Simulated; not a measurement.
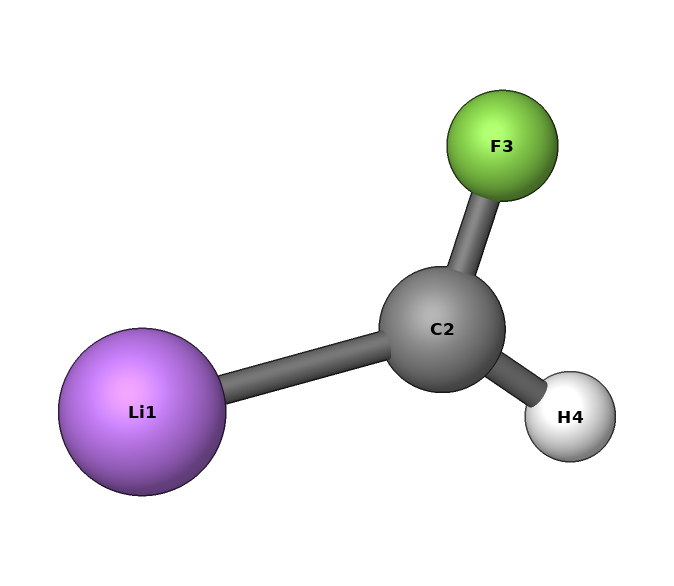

The questions are on Mulliken charges. Charge +1, singlet. Computed geometry: PBE0-D4/def2-TZVP optimisation. No frequency run is at hand to confirm it as a minimum. Level of theory: RKS PBE0-D4/def2-TZVP.

List the Mulliken charges.

```csv
atom,value (e)
Li1,0.92
C2,−0.13
F3,0.02
H4,0.19
```

Mulliken values depend strongly on the basis set and can even reverse the polarity of a bond.

Time and hardware: the PBE0-D4/def2-TZVP relaxation behind this (4 atoms in its input) took 6 s on 2 threads of Arm Neoverse V1. The host was shared, and the program was a development build.
